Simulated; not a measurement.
**How many bands does the GW gap of MoS2 (2H monolayer) need?**

Wanted: a G0W0 gap for MoS2 (2H monolayer) that is converged in bands and cutoff, or an estimate of the limit.

Program: an electronic-structure code. Level of theory: G0W0 on PBEsol, plane waves, PAW. Results are calculated unless marked as measured.

## Step 1: Starting point

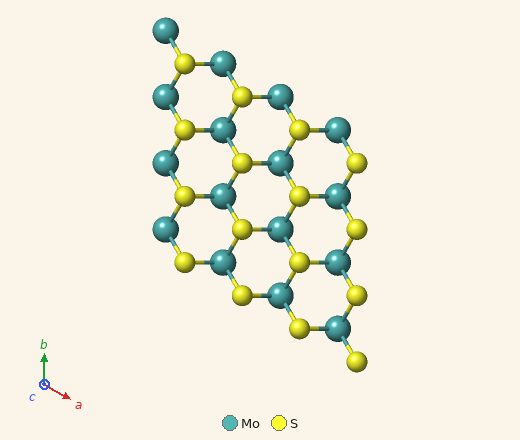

The cell as given, from above (molybdenum teal, sulfur yellow). 4×4×1 cells are drawn.

The cell holds 3 atoms: 1 Mo and 2 S. Its edges and angles: a = 3.117 Å, b = 3.117 Å, c = 29.500 Å, α = 90.0°, β = 90.0°, γ = 120.0°. Vacuum lies along c.

The structure was relaxed with PBEsol-D3(BJ). The runs that relaxed it are not among those shown. The default PAW set here is soft_2. Its files were made with PBE. The Coulomb interaction is cut off across the vacuum.

## Step 2: 92 empty bands, screening to 30 eV

G0W0 replaces the xc potential by the self-energy, built once from these orbitals. Only a window of levels is corrected, while the sums run over the empty bands that the input names.

File input.yaml:

```yaml
crystal:
  lattice:
    - [3.1166866135, 0.0, 0.0]
    - [-1.5583433068, 2.699129783, 0.0]
    - [0.0, 0.0, 29.5]
  atoms:
    - { symbol: Mo, position: [0.3333333333, 0.6666666667, 0.5] }
    - { symbol: S, position: [0.6666666667, 0.3333333333, 0.553028552] }
    - { symbol: S, position: [0.6666666667, 0.3333333333, 0.446971448] }
  periodic: [true, true, false]
kpoints:
  mp_grid: { grid: [6, 6, 1] }
hamiltonian:
  xc: pbesol
scf:
  occupations: { method: fixed }
gw:
  n_empty_bands: 92
  ecut_chi: 30
  qp_bands: [v2, c2]
  qp_kpoints: band_edges
  screening: { model: contour_deformation }
```

On the command line:

```sh
$ dft run input.yaml --threads 4 --pin off --max-ram 17510MiB --backend cpu --events-out ev --progress --plain --runs-dir out
```

Numbers of over 12 decimals in the logs are rounded to 6 here.

Output:

```text
Engine: dft, aarch64-unknown-linux-gnu
Pseudopotentials: kind: paw
Pseudopotential: Mo, paw, valence charge 14, recommended cutoff 420 eV (normal), Mo.paw
Pseudopotential: S, paw, valence charge 6, recommended cutoff 420 eV (normal), S.paw
Functional definition: PBEsol
  exchange = pbesol_x
  correlation = pbesol_c
Crystal: 3 atoms, lattice volume = 248.164 Å³
Basis set: ecut = 420 eV, 4803 PW (Γ)
Bands: 17, of which v1, the nominal top of the filled ones, is band 13 counted from 1 (12 counted from 0)
Symmetry: 12 space group operations
Space group: P-6m2 (ITA 187), of the structure as read, at distance tolerance 6.3e-5 Å
k-points: 7 of 36 (time reversal used)
Non-local potential: Mo, projectors of the file, l = 0: 3, l = 1: 2, l = 2: 2, l = 3: 1
Non-local potential: S, projectors of the file, l = 0: 2, l = 1: 2, l = 2: 2
PAW form: soft (Blöchl's): semilocal exchange-correlation on the pseudo side does not see the compensation charge
PAW frozen core: Mo, regenerated for the run's functional, and the local potential with it (the file was generated under x = pbe(κ = 0.804, μ = 0.219515), c = pbe(β = 0.066725))
PAW frozen core: S, regenerated for the run's functional, and the local potential with it (the file was generated under x = pbe(κ = 0.804, μ = 0.219515), c = pbe(β = 0.066725))
PAW one-centre angular grid: Mo, 590 points (default); XC on 64 Gauss nodes
PAW one-centre angular grid: S, 110 points (default); XC on 64 Gauss nodes
Initial density: superposition of atomic densities (neutral atoms: chi_scale 0, normalization atom), corrected by the library's trained network
Initial wavefunctions: pseudopotential atomic-orbital guess
Functional: x = pbesol(κ = 0.804, μ = 0.123457), c = pbesol(β = 0.046)
SCF iter   1: F=—  HF=-6670.132213 eV  |F-HF|=—  |Δ(HF+E_count)|=         —  Δρ=3.44e-3  dr2=3.97e-2  ethr=1.77e-3  ⟨swp⟩=8.0  Hψ=844  notcnv=0  defer=13
preconditioner: auto → none  [insulator: Δε(μ)=1.896 eV  Ē_g=8.259 eV  n_scr=16 (ndim 8)  ℏωp=10.0 eV  f_vac=0.761  ε∞_Penn≈2.5]
SCF iter   2: F=—  HF=-6670.155374 eV  |F-HF|=—  |Δ(HF+E_count)|=   2.32e-2  Δρ=4.59e-3  dr2=1.62e-1  ethr=1.53e-4  ⟨swp⟩=4.6  Hψ=340  notcnv=0  defer=14
SCF iter   3: F=—  HF=-6670.134073 eV  |F-HF|=—  |Δ(HF+E_count)|=   2.13e-2  Δρ=1.36e-3  dr2=5.46e-3  ethr=1.53e-4  ⟨swp⟩=3.9  Hψ=232  notcnv=0  defer=14
SCF iter   4: F=—  HF=-6670.135198 eV  |F-HF|=—  |Δ(HF+E_count)|=   1.12e-3  Δρ=3.39e-4  dr2=8.92e-5  ethr=2.10e-5  ⟨swp⟩=3.3  Hψ=263  notcnv=0  defer=14
SCF iter   5: F=—  HF=-6670.135348 eV  |F-HF|=—  |Δ(HF+E_count)|=   1.51e-4  Δρ=7.02e-5  dr2=1.90e-5  ethr=3.43e-7  ⟨swp⟩=3.4  Hψ=281  notcnv=0  defer=14
SCF iter   6: F=—  HF=-6670.135347 eV  |F-HF|=—  |Δ(HF+E_count)|=   1.06e-6  Δρ=1.31e-5  dr2=5.20e-7  ethr=7.30e-8  ⟨swp⟩=3.0  Hψ=235  notcnv=0  defer=14
SCF iter   7: F=-6670.135347 eV  HF=-6670.135347 eV  |F-HF|=2.82e-8  |Δ(HF+E_count)|=   7.10e-8  Δρ=3.90e-6  dr2=1.48e-8  ethr=3.85e-10  ⟨swp⟩=12.9  Hψ=904  notcnv=0
SCF 1 converged in 7 iterations: F = -6670.135347 eV  dr2 = 1.48e-8
  greatest PAW one-centre occupation: 0.999 electrons in one spin orbital (limit 2), on the Mo atom at site 0 (counted from 0), in its partial waves of l = 0
NSCF: frozen V_eff on 7 k-points
G₀W₀ screening: q 1/7
[... further progress lines ...]
SCF converged after 7 iterations
Free energy (F): -6670.135347 eV
Harris-Foulkes:  -6670.135347 eV  (|F-HF|=2.82e-8)
Internal energy: -6670.135347 eV  (E = F + TS)
E sigma→0 (E₀):  -6670.135347 eV
Fermi energy:    -5.933486 eV
--- Per-component energies (eV) ---
  E_band       = -576.418536
  E_kinetic    = 657.643645
  E_local      = -45021.387665  (includes V_loc(G=0)·N_el)
  E_nonlocal   = 201.466831
  E_hartree    = 22072.859983
  E_xc         = -376.065739
  E_vxc        = -405.046544  (∫ρ·V_xc dr)
  E_paw        = -4311.982335  (= ΣΔE_a)
  E_vpaw       = -154.816996  (= ΣTr[D̂ρ^β])
  E_aug_tail   = 0.000033  (compensation charges beyond the density's cutoff)
  E_ewald      = 20106.996700
  E_core_change = 0.333198  (= ΣΔE_core)
  E_smearing   = -0.000000  (= −TS)
  E_closure    = -0.000000  (closes the sum)
  Σ components = -6670.135347   (vs F -6670.135347, Δ=0.00e0)
--- Band table (eV; the first three rows and the last of 7) ---
  k-point 0: bands = [... 9 lower, -7.8747, -7.3514, -7.3514, -6.1012, -2.9833, -2.9833, -2.7208, -2.7208]
  k-point 1: bands = [... 9 lower, -8.0772, -7.9463, -7.0228, -6.3334, -3.5845, -3.2085, -3.1439, -2.3571]
  k-point 2: bands = [... 9 lower, -8.7984, -7.6445, -7.1636, -7.0056, -3.5469, -3.5467, -2.3974, -1.6188]
  k-point 6: bands = [... 9 lower, -9.5124, -8.9428, -8.1752, -5.9335, -4.0385, -2.9293, -2.1742, -0.6992]
--- G₀W₀: contour deformation, 6 samples at zero and on the imaginary axis and 2 off it, 36 q-points, 92 empty bands' worth ---
  eigenvalues of the whole cell's RPA ε∞ on this k-mesh (on a slab, of 1 + 4πα/V) = 1.1678, 3.9863, 3.9863; static W/v taken at q = 0 is 0.462870
  bands read: the sum over 105 bands ends inside a degenerate multiplet in 1 slot, whose members it reads at an even weight; the widest, k=0: bands 105 to 106 (counted from 1) at 1/2 each
  gw.qp_kpoints: band_edges: 7 of 7 stored k-points solved, in 1 pass; an edge of the gap read off the rows below is read off those points alone
  `?` marks the rows in doubt; gw_qp.tsv's column doubts and the gw_qp event give each row's grounds
    ik  band        ε_KS         Σx   Σc(E_QP)       V_xc       Z   E_QP_lin       E_QP  E_QP is
     0    12     -7.3514   -20.3580     2.0278   -18.8489  0.7345    -6.8386    -6.8327  root
     0    13     -6.1012   -18.5107     1.4195   -17.5138  0.7340    -5.6823    -5.6787  root
     0    14     -2.9833   -13.6758    -3.5087   -18.4668  0.7370    -1.6353    -1.7010  root
     0    15     -2.9833   -13.6758    -3.5087   -18.4668  0.7370    -1.6353    -1.7010  root
     1    12     -7.0228   -18.1729     2.5472   -15.6723  0.7368    -6.9762    -6.9761  root
     1    13     -6.3334   -19.1616     1.5939   -18.0302  0.7312    -5.8755    -5.8710  root
     1    14     -3.5845   -13.0938    -3.3215   -17.5545  0.7373    -2.3972    -2.4453  root
     1    15     -3.2085   -13.7675    -3.6848   -18.7708  0.7431    -1.8225    -1.8900  root
     2    12     -7.1636   -19.6081     2.4342   -17.4878  0.7316    -6.8522    -6.8497  root
     2    13     -7.0056   -18.8363     1.8398   -17.4062  0.7270    -6.6001    -6.5960  root
     2    14     -3.5469   -15.3909    -3.5401   -20.3039  0.7294    -2.0933    -2.1739  root
     2    15     -3.5467   -13.9699    -3.6000   -18.8186  0.7316    -2.2345    -2.2980  root
     3    12     -6.7602   -18.8675     2.3839   -16.7000  0.7393    -6.5450    -6.5438  root
     3    13     -6.6113   -18.1743     1.8225   -16.6375  0.7387    -6.3275    -6.3256  root
     3    14     -3.4427   -16.7292    -3.9050   -22.1430  0.7232    -1.8225    -1.9339  root ?
     3    15     -2.9599   -15.4876    -4.1448   -21.0059  0.7142    -1.4837    -1.5864  root ?
     4    12     -6.9658   -18.6221     2.6830   -16.0012  0.7350    -6.9037    -6.9036  root
     4    13     -6.7591   -19.8736     1.8231   -18.5706  0.7264    -6.2450    -6.2389  root
     4    14     -4.0086   -13.3323    -3.2009   -17.6974  0.7415    -2.7987    -2.8444  root
     4    15     -3.3012   -14.8842    -3.7305   -19.9494  0.7255    -1.8851    -1.9665  root
     5    12     -7.7076   -19.1494     2.9535   -16.2736  0.7186    -7.6301    -7.6298  root
     5    13     -6.4164   -19.2326     1.5556   -18.1873  0.7344    -5.9114    -5.9061  root
     5    14     -3.5758   -15.1879    -3.4383   -19.9454  0.7302    -2.1848    -2.2566  root
     5    15     -2.8898   -15.8853    -4.2157   -21.5281  0.7151    -1.3495    -1.4627  root ?
     6    12     -8.1752   -19.9670     3.1858   -16.9114  0.7011    -8.0458    -8.0451  root
     6    13     -5.9335   -19.3150     1.0724   -18.8715  0.7368    -5.3113    -5.3046  root
     6    14     -4.0385   -16.0710    -3.1995   -20.6787  0.7346    -2.5553    -2.6302  root
     6    15     -2.9293   -12.5293    -3.8801   -17.6778  0.7383    -1.5955    -1.6608  root
```

Run time: 15 s. Hardware: 4 threads of Arm Neoverse V1, shared host; peak memory 0.79 GiB; 56 s of CPU time.

The column dr2 measures how far the density is from self-consistency, as an energy; F and HF (Harris–Foulkes) agree once it is small.

This step gave:

```
bands summed                                 : 105
plane waves in the screening matrix          : 117
q-points in the mesh                         : 36
G0W0 gap on the mesh                         : 2.460 eV
k of the valence top                         : 0.3333, 0.3333, 0
k of the conduction bottom                   : 0.1667, 0.1667, 0
starting gap on the mesh                     : 1.895 eV
Z at the valence top                         : 0.7368
Z at the conduction bottom                   : 0.7415
least direct G0W0 gap on the computed points : 2.674 eV
```

The gap on the mesh goes from 1.89 eV to 2.46 eV, a correction of +0.57 eV, though a band edge has moved to another state.

## Step 3: 229 empty bands, screening to 55 eV

Bands and screening cutoff are moved together, since each hides the error of the other.

input.yaml, as its differences from that of step 2:

```diff
@@ -16,5 +16,6 @@
   occupations: { method: fixed }
+  convergence: { dr2_threshold: 1.0e-10 }
 gw:
-  n_empty_bands: 92
-  ecut_chi: 30
+  n_empty_bands: 229
+  ecut_chi: 55.0
   qp_bands: [v2, c2]
```

Output:

```text
[...]
Crystal: 3 atoms, lattice volume = 248.164 Å³
Basis set: ecut = 420 eV, 4803 PW (Γ)
Bands: 17, of which v1, the nominal top of the filled ones, is band 13 counted from 1 (12 counted from 0)
[... 1 set-up line as in the run before ...]
[...]
k-points: 7 of 36 (time reversal used)
[...]
SCF iter   1: F=—  HF=-6670.132213 eV  |F-HF|=—  |Δ(HF+E_count)|=         —  Δρ=3.44e-3  dr2=3.97e-2  ethr=1.77e-3  ⟨swp⟩=8.0  Hψ=844  notcnv=0  defer=13
[...]
SCF iter  10: F=-6670.135347 eV  HF=-6670.135347 eV  |F-HF|=4.91e-11  |Δ(HF+E_count)|=  6.64e-11  Δρ=3.29e-8  dr2=2.40e-12  ethr=1.00e-12  ⟨swp⟩=9.1  Hψ=673  notcnv=0
SCF 1 converged in 10 iterations: F = -6670.135347 eV  dr2 = 2.40e-12
[...]
NSCF: frozen V_eff on 7 k-points
G₀W₀ screening: q 1/7
[... further progress lines ...]
SCF converged after 10 iterations
Free energy (F): -6670.135347 eV
[...]
Internal energy: -6670.135347 eV  (E = F + TS)
E sigma→0 (E₀):  -6670.135347 eV
Fermi energy:    -5.933591 eV
[...]
--- Band table (eV; the first three rows and the last of 7) ---
  k-point 0: bands = [... 9 lower, -7.8748, -7.3515, -7.3515, -6.1013, -2.9834, -2.9834, -2.7209, -2.7209]
  k-point 1: bands = [... 9 lower, -8.0774, -7.9463, -7.0229, -6.3335, -3.5846, -3.2086, -3.1440, -2.3572]
  k-point 2: bands = [... 9 lower, -8.7985, -7.6446, -7.1637, -7.0057, -3.5470, -3.5468, -2.3975, -1.6188]
  k-point 6: bands = [... 9 lower, -9.5125, -8.9429, -8.1753, -5.9336, -4.0386, -2.9294, -2.1743, -0.6993]
[...]
0    12     -7.3515   -20.3580     1.6781   -18.8489  0.7261    -7.1831    -7.1825  root
     0    13     -6.1013   -18.5107     1.0901   -17.5138  0.7272    -6.0082    -6.0080  root
     0    14     -2.9834   -13.6758    -3.8460   -18.4668  0.7277    -2.0084    -2.0383  root
     0    15     -2.9834   -13.6758    -3.8460   -18.4668  0.7277    -2.0084    -2.0383  root
     1    12     -7.0229   -18.1729     2.2939   -15.6723  0.7289    -7.2307    -7.2296  root
     1    13     -6.3335   -19.1616     1.2562   -18.0301  0.7238    -6.2091    -6.2087  root
     1    14     -3.5846   -13.0937    -3.6274   -17.5544  0.7289    -2.7292    -2.7513  root
     1    15     -3.2086   -13.7675    -4.0165   -18.7708  0.7349    -2.1902    -2.2218  root
[...]
6    12     -8.1753   -19.9670     2.9311   -16.9114  0.6935    -8.3005    -8.2998  root
     6    13     -5.9336   -19.3150     0.6924   -18.8714  0.7284    -5.6859    -5.6848  root
     6    14     -4.0386   -16.0709    -3.5855   -20.6787  0.7262    -2.9849    -3.0163  root
     6    15     -2.9294   -12.5293    -4.1983   -17.6778  0.7309    -1.9478    -1.9791  root
```

It took 52 s on 4 threads; peak memory 1.7 GiB.

This step gave:

```yaml
bands_summed: 242
plane_waves_in_the_screening_matrix: 209
q_points_in_the_mesh: 36
g0w0_gap_on_the_mesh: 2.527 eV
k_of_the_valence_top: 0.3333, 0.3333, 0
k_of_the_conduction_bottom: 0.1667, 0.1667, 0
starting_gap_on_the_mesh: 1.895 eV
z_at_the_valence_top: 0.7284
z_at_the_conduction_bottom: 0.7336
least_direct_g0w0_gap_on_the_computed_points: 2.668 eV
```

Against the run with 6×6×1 mesh, 92 empty bands, screening to 30 eV, the gap moves by +0.07 eV.

## Step 4: Convergence and cost

Times are wall times on 4 threads of Arm Neoverse V1, shared host, good to a factor of about two.

```
 mesh        files            frequency  bands summed  cutoff (eV)  start (eV)  G0W0 (eV)  time  host memory (GiB)
6×6×1  default PAW  contour deformation           105           30       1.895      2.460  15 s               0.79
6×6×1  default PAW  contour deformation           242           55       1.895      2.527  52 s                1.7
```

The parts of the quasiparticle energy at the two band edges (eV; QP = start + Σx + Σc − Vxc):

```
      run               edge  start      Σx     Σc     Vxc     Z     QP
105 bands        valence top  -5.93  -19.32   1.07  -18.87  0.74  -5.30
105 bands  conduction bottom  -4.01  -13.33  -3.20  -17.70  0.74  -2.84
242 bands        valence top  -5.93  -19.32   0.69  -18.87  0.73  -5.68
242 bands  conduction bottom  -4.01  -13.33  -3.51  -17.70  0.73  -3.16
```

 Where G0W0 reorders the edges (105 bands and 242 bands), the two states listed lie further apart at the start than the starting gap.

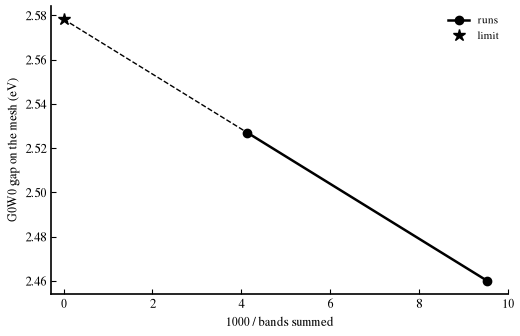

The gap against one over the number of bands; the dashed line carries the two highest rungs to the limit.

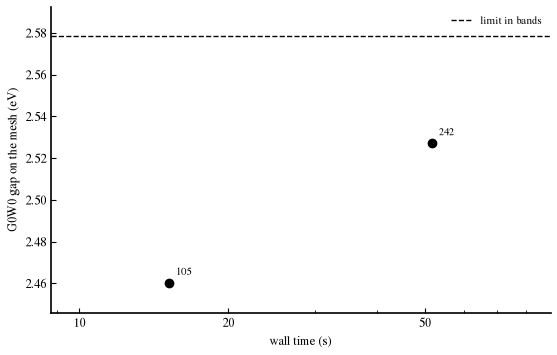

Result against wall time.

## Step 5: What came out

- 105 bands, 30 eV: 2.460 eV
- 242 bands, 55 eV: 2.527 eV
- estimated limit in bands and cutoff: 2.58 eV
- mesh and start: 6×6×1, PBEsol

**Reading.** A line in one over the bands through the two rungs gives 2.58 eV, +0.05 eV from the top rung; with two points alone it is an unchecked estimate. The rungs stand 0.12 eV (105 bands) and 0.05 eV (242 bands) from it. From 105 to 242 bands the gap moves by +0.07 eV while the time grows 3.4-fold. Σc changes by −0.38 eV at the valence top and −0.31 eV at the conduction bottom, so the levels themselves move more than the gap between them. The mesh in the plane is coarse for a sheet; gap and any exciton binding can still move on denser ones. The many-body steps are scalar-relativistic: spin-orbit coupling is not in them.

[Paths, hosts, dates, memory and timing lines, banners, echoed tables and standing remarks are left out of the program output.]

[Logs are printed without paths, hosts, clocks, repeated set-up lines and the standing remarks that a program may print on its own settings, such as how far it seeks lower states.]

[Runs of the session that timed out or met a known fault of the program may be left out.]

[Cells called generated may have been cut or substituted from an entry of the Crystallography Open Database or the Materials Project.]

[Hosts, paths, dates, database ids (printed as entryN), source tags and the programs' standing remarks are cut or masked in the printed files.]
